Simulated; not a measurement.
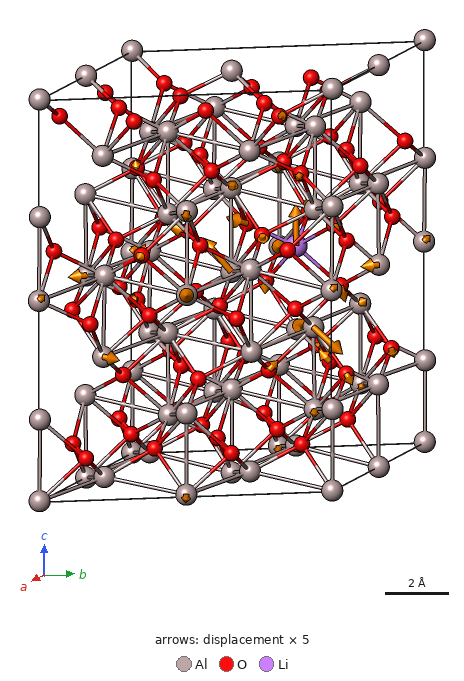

This is a relaxation of a defect cell of composition Al$_{47}$O$_{71}$Li. The starting structure is drawn; orange arrows show the displacements, magnified 5 times.

Style: ball-and-stick. Shown: the cell of the calculation (origin shifted), slightly off an axis.

Level of theory: DFT, PBEsol, PAW, plane waves. Settings: plane-wave cutoff 420 eV; k-point mesh 1 × 1 × 1; mesh shifted by (0.25, 0.25, 0.25); no spin polarisation; atoms relaxed in a fixed cell; force threshold 0.03 eV/Å; at most 80 steps.

Q: Describe the change and its energy.

A: Over 6 geometry steps the energy falls by 4.652 eV per cell of the calculation. The largest force component goes from 3.9 to 0.027 eV/Å. The largest moves, 0.29 Å, are those of Al atoms. Largest moves by element: Al 0.29 Å, Li 0.27 Å, O 0.18 Å. The cell stays as it was. Some distances before and after: Li–O 1.953 → 2.248 Å, Li–O 1.924 → 2.147 Å, Al–O 1.994 → 1.800 Å, Al–Al 2.716 → 2.537 Å. Among the angles between lasting bonds that change: O–Li–O 164.6° → 147.2°, Al–O–Al 93.2° → 109.3°, O–Li–O 162.7° → 147.6°.

Timing: the PBEsol relaxation behind this (119 atoms in its input) took 18 s (wall time) on one NVIDIA H100 GPU, with 2 threads of AMD EPYC 7R13. Command: `dft run in.yaml --threads 2 --pin off --max-ram 20900MiB --runs-dir r --events-out ev --progress --plain --backend cuda --devices 0, --max-vram 18GiB`. The host was shared with other jobs. The program was a development build.
